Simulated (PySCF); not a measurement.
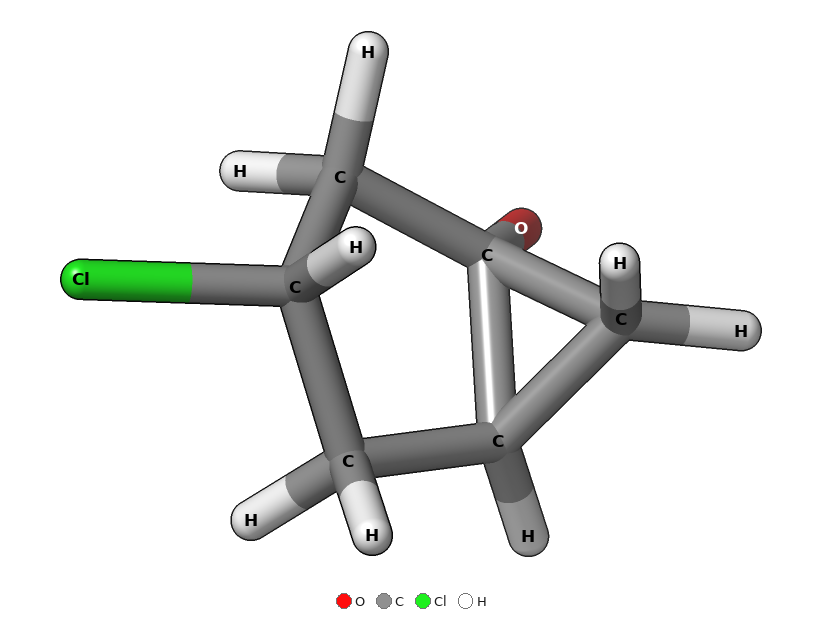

State: neutral, doublet. Computed geometry: GFN2-xTB optimisation. No frequency run is at hand to confirm it as a minimum. Properties computed with UKS B3LYP, pcH-1 on C Cl H O, non-relativistic (PySCF 2.14.0).

Give the isotropic g value at this level.

Answer. 2.00810.

Estimate the ⟨S²⟩ of the determinant.

Answer. 0.757.

The PySCF run behind this (16 atoms in its input) took 1.9 min of wall time on one thread of Arm Neoverse V1, with a peak memory of 0.96 GiB. The host was shared, so the time is rough.
